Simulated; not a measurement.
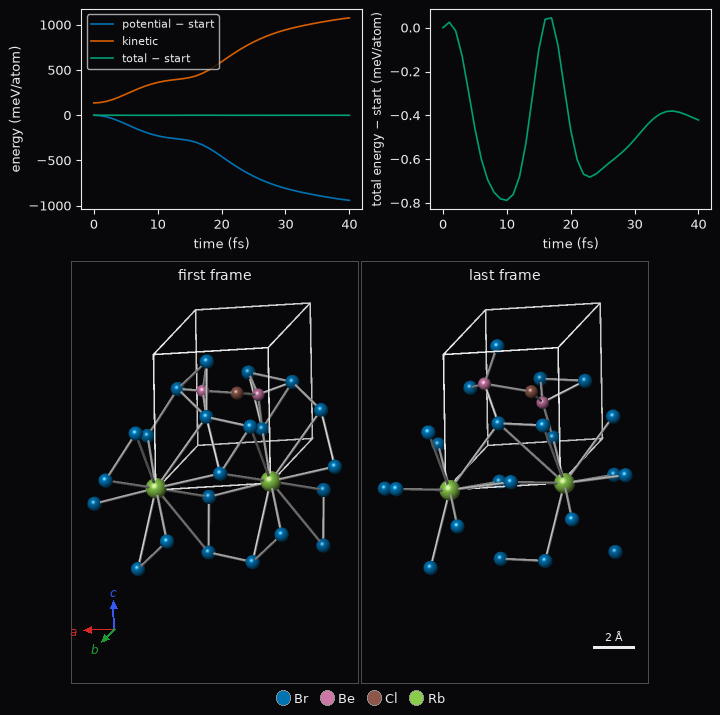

First-principles dynamics of a defect cell of composition RbBe$_{2}$Br$_{4}$Cl (8 atoms in the cell), 40 fs long. Style: ball-and-stick. Shown: the reduced simulation cell, from a free direction. Bonds to atoms that aren't drawn are left out. Lengths and directions refer to the drawn axes.

Theory: DFT, PAW plane waves, PBE. Settings: plane-wave cutoff 420 eV; k-point mesh 3 × 3 × 2; Gaussian smearing 0.1 eV; constant energy (NVE); velocities drawn for 1200 K; time step 1 fs.

> How well is the energy conserved, and can the run be trusted?

The total energy stays between −0.79 and 0.045 meV per atom of its start. A straight-line fit has a slope that amounts to −0.14 meV per atom over 40 fs (under 0.1 % of the mean kinetic energy), and the ripple about it is under 0.1 % of the kinetic energy's fluctuation. With a drift under 2 % and a ripple under 7 %, the integration is accurate. The mean temperature in the second half is 7985 K (standard deviation 1274 K). It is well above the start because potential energy is released as heat. The potential energy is still drifting at the end, so the run hasn't reached equilibrium. The potential energy in the second half lies on average 768 meV per atom below the first frame. The first frame is far from relaxed (forces up to 9.1 eV/Å), so much of the motion is the structure settling.

Limits of the set-up: the periodic images lie only 5.7 Å apart, so the values are limited by the cell's size.

Cost: 28 s on 2 threads of AMD EPYC 9R45 96-Core Processor (Zen 5), with other jobs on the host, peak memory 0.49 GiB.
